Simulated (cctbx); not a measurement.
# Structure factors of FeSb: free atoms against the crystal

FeSb, hexagonal, space group P6₃/mmc (No. 194), a = 4.039 Å and c = 5.016 Å. Static structure factors of the conventional cell, from a PBE density from GPAW (a 450 eV cutoff and 7 × 7 × 5 k-points), are set against those of free spherical atoms at the same places. The cell and the atoms were relaxed with PBE first. The run is spin-polarised and started ferromagnetic.

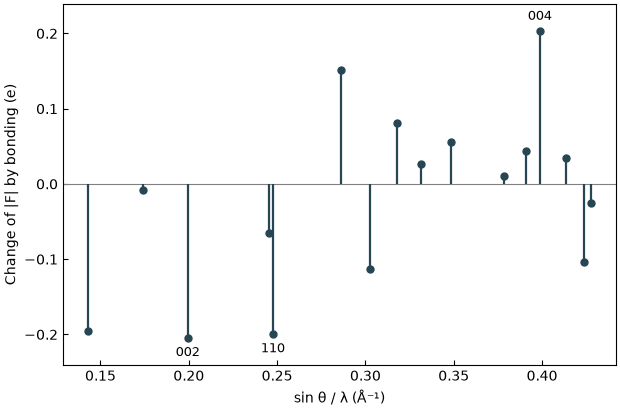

Among the reflections shown the largest change is on 002: |F| goes from 42.03 to 41.83 e, a change of −0.5 %.

| reflection | d (Å) | free atoms (e) | crystal (e) | change (e) |
| --- | --- | --- | --- | --- |
| 100 | 3.498 | 0.37 | 0.18 | −0.196 |
| 101 | 2.869 | 73.68 | 73.67 | −0.008 |
| 002 | 2.508 | 42.03 | 41.83 | −0.205 |
| 102 | 2.038 | 75.17 | 75.11 | −0.065 |
| 110 | 2.019 | 113.12 | 112.92 | −0.200 |
| 200 | 1.749 | 1.98 | 2.13 | 0.152 |
| 201 | 1.651 | 61.16 | 61.04 | −0.113 |
| 112 | 1.573 | 36.87 | 36.95 | 0.081 |

Unless a measurement is named, the values are calculated.

Wall times in the study that this comes from, which may hold more runs than are used here (FeSb), on shared hosts:

| program | run | level | atoms | k-mesh | cutoff | hardware | wall time |
| --- | --- | --- | --- | --- | --- | --- | --- |
| GPAW | SCF and density | PBE, spin-polarised | 4 | 7×7×5 | 450 eV | 4 MPI ranks of Arm Neoverse V1 | 26 s |
| cctbx | structure factors | – | – | – | – | 1 thread of Arm Neoverse V1 | 0.27 s |

Each time is that of one step. Some steps read the files of earlier runs, which need not all be listed here.
